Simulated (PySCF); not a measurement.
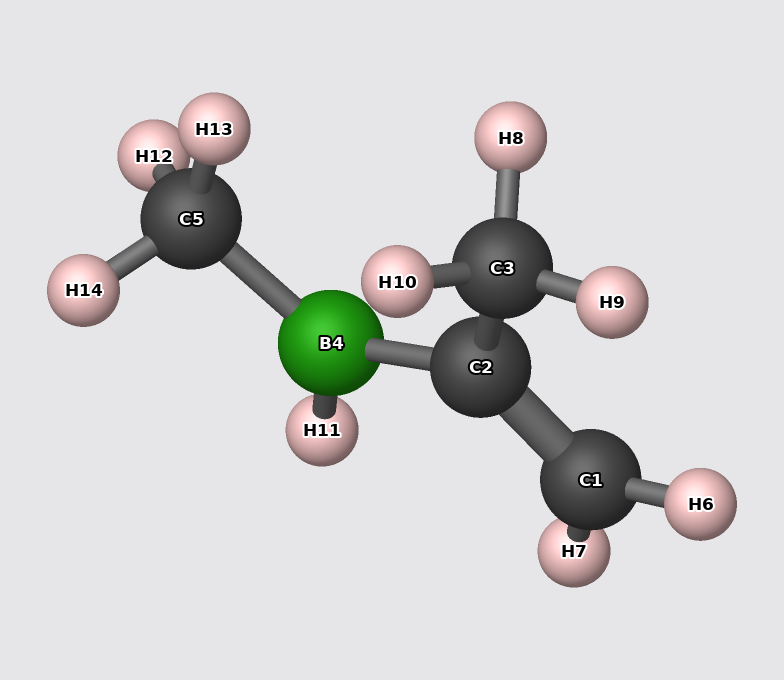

The thickness of each stick grows with its Mayer bond order. Computed geometry: PBE0-D3(BJ)/def2-SVP optimisation. No frequency run is at hand to confirm it as a minimum. Level of theory: PBE0/pcSseg-1 in dichloromethane (IEF-PCM) (PySCF 2.14.0).

List the Mayer bond orders of C1–C2, C1–H6, C1–H7, C2–C3, C2–B4, C3–H8, C3–H9, C3–H10, B4–C5, B4–H11, C5–H12, C5–H13, C5–H14.

| bond | Mayer order | length (Å) |
| --- | --- | --- |
| C1–C2 | 1.90 | 1.348 |
| C1–H6 | 0.94 | 1.098 |
| C1–H7 | 0.94 | 1.094 |
| C2–C3 | 1.05 | 1.504 |
| C2–B4 | 0.98 | 1.558 |
| C3–H8 | 0.95 | 1.103 |
| C3–H9 | 0.96 | 1.101 |
| C3–H10 | 0.95 | 1.102 |
| B4–C5 | 1.06 | 1.564 |
| B4–H11 | 0.97 | 1.216 |
| C5–H12 | 0.95 | 1.102 |
| C5–H13 | 0.96 | 1.100 |
| C5–H14 | 0.93 | 1.108 |

The PBE0/pcSseg-1 NMR shielding run behind this (14 atoms in its input) needed 9.1 s (wall time) on one thread of Arm Neoverse V2, with a peak memory of 0.74 GiB. The host was shared, so the time is rough.
